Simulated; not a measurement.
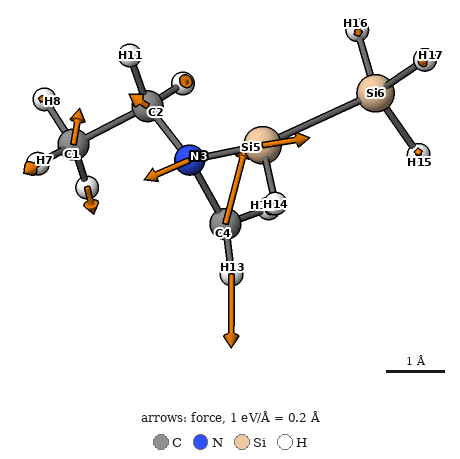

Starting geometry of C$_{3}$H$_{11}$NSi$_{2}$ with the computed forces as orange arrows. Style: ball-and-stick. Shown at a tilt.

The run prepares the start of a later molecular dynamics calculation, from a guessed geometry.

The calculation used RKS BLYP-D4/STO-3G.

The input:
```yaml
crystal:
  periodic: [false, false, false]
  atoms:
    - { symbol: C, position_ang: [-1.5062, -2.0839, 0.8101] }
    - { symbol: C, position_ang: [-1.0309, -0.6105, 0.7919] }
    - { symbol: "N", position_ang: [0.3525, -0.5523, 0.4044] }
    - { symbol: C, position_ang: [0.6907, -0.8712, -0.9493] }
    - { symbol: Si, position_ang: [1.4143, 0.7021, 0.4928] }
    - { symbol: Si, position_ang: [0.9078, 2.664, -0.6883] }
    - { symbol: H, position_ang: [-0.9415, -2.6708, 1.4757] }
    - { symbol: H, position_ang: [-2.555, -2.0361, 1.1371] }
    - { symbol: H, position_ang: [-1.5262, -2.4658, -0.1601] }
    - { symbol: H, position_ang: [-1.6435, 0.0106, 0.1508] }
    - { symbol: H, position_ang: [-1.1645, -0.2058, 1.8278] }
    - { symbol: H, position_ang: [0.2364, -0.2195, -1.6972] }
    - { symbol: H, position_ang: [1.5259, -1.3, -1.2142] }
    - { symbol: H, position_ang: [2.823, 0.3476, 0.4772] }
    - { symbol: H, position_ang: [1.2274, 2.4612, -2.1269] }
    - { symbol: H, position_ang: [-0.5333, 3.0056, -0.5366] }
    - { symbol: H, position_ang: [1.704, 3.8244, -0.1552] }
basis:
  gaussian: { orbitals: STO-3G }
hamiltonian:
  xc: blyp
  dispersion: d4
relax:
  f_tol: 0.02
  max_steps: 40
```

Command:
```bash
dft run input.yaml --threads 1 --pin off --max-ram 2048MiB --backend cpu --events-out ev --progress --plain --runs-dir out
```

Question: What follows when this structure is relaxed?

Answer: It isn't relaxed: the largest force vector, on C4, is 7.45 eV/Å. The final displacements have little in common with the starting forces (cosine between the two patterns 0.12). The atom that moves furthest after the best rigid fit is H17 (0.84 Å). Largest moves by element: H 0.84 Å, Si 0.67 Å, N 0.45 Å, C 0.29 Å. Among the contacts that change: C4–Si5 2.254 → 1.849 Å, N3–Si5 1.646 → 1.849 Å, N3–C4 1.431 → 1.588 Å, C4–H13 0.976 → 1.107 Å. New bonds form: C4–Si5 (2.25 → 1.85 Å). Bond angles that change, for instance: C4–N3–Si5 93.9° → 64.6°, C2–N3–Si5 129.6° → 113.5°, N3–C4–H13 123.9° → 112.2°. The energy falls by 3.239 eV in 23 accepted moves (25 points after the start). Largest force component: 5.9 eV/Å at the start, 0.0065 eV/Å at the end. The line search rejected the trial steps at points 9, 23 of the run, counted from 0. The forces were under the threshold at step 12 (counted from 0), but the run went on from there.

Limits of the set-up: STO-3G is a minimal basis, so the numbers are rough.

Cost: the BLYP-D4/STO-3G relaxation behind this (17 atoms in its input) needed 1.9 min of wall time on one thread (processor not recorded). The program was a development build.
